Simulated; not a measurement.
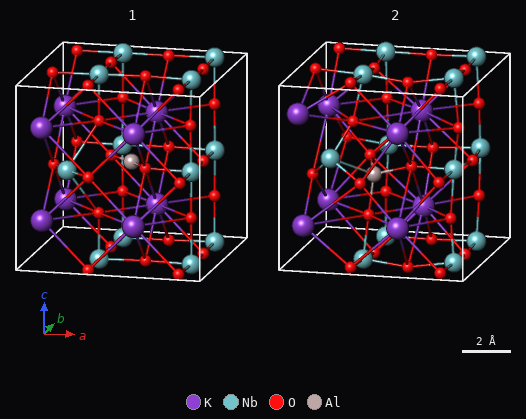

Two geometries of a defect cell of composition K₈Nb₈O₂₄Al, drawn at one scale. One is the start of a relaxation, the other its converged end. Style: ball-and-stick. Shown: the cell of the calculation (origin shifted), slightly off an axis.

Level of theory: DFT, PBEsol, PAW, plane waves. (plane-wave cutoff 420 eV; k-point mesh 1 × 1 × 1; mesh shifted by (0.25, 0.25, 0.25); collinear spin; atoms relaxed in a fixed cell; force threshold 0.03 eV/Å; at most 80 steps)

Question: Which geometry has the lower energy?

Answer: Structure 2 is the relaxed one. The atom that moves furthest is the Al atom (1.06 Å along [−2 −2 −1]). Largest moves by element: Al 1.06 Å, K 0.71 Å, O 0.66 Å, Nb 0.59 Å. The cell doesn't change. Some distances before and after: K–O 2.864 → 3.922 Å, Al–K 2.353 → 3.383 Å, K–O 2.878 → 3.716 Å, K–K 3.965 → 3.130 Å. New bonds form: Al–Nb (3.13 → 2.46 Å), Al–O (2.56 → 1.73 Å), Nb–O (3.01 → 2.25 Å). Bonds break: K–O (2.86 → 3.92 Å), Nb–O (2.55 → 3.34 Å). Among the angles between lasting bonds that change: O–Al–O 168.3° → 108.0°, O–Nb–O 164.7° → 118.4°, K–O–Al 57.1° → 98.6°. Over 22 accepted moves (25 points after the start) the energy falls by 23.772 eV per cell of the calculation. Largest force component: 37 eV/Å at the start, 0.014 eV/Å at the end. The line search rejected the trial steps at points 12, 16 of the run. 1 step only repeated the SCF at the same geometry.

Limits of the set-up: the periodic images lie only 8.0 Å apart, so the values are limited by the cell's size.

The PBEsol relaxation behind this (41 atoms in its input) needed 2.3 min (wall time) on 8 threads of Intel Xeon Platinum 8488C. Launch command: `dft run in.yaml --threads 8 --pin off --max-ram 13300MiB --runs-dir r --events-out ev --progress --plain`. The host was shared with other jobs. The program was a development build.
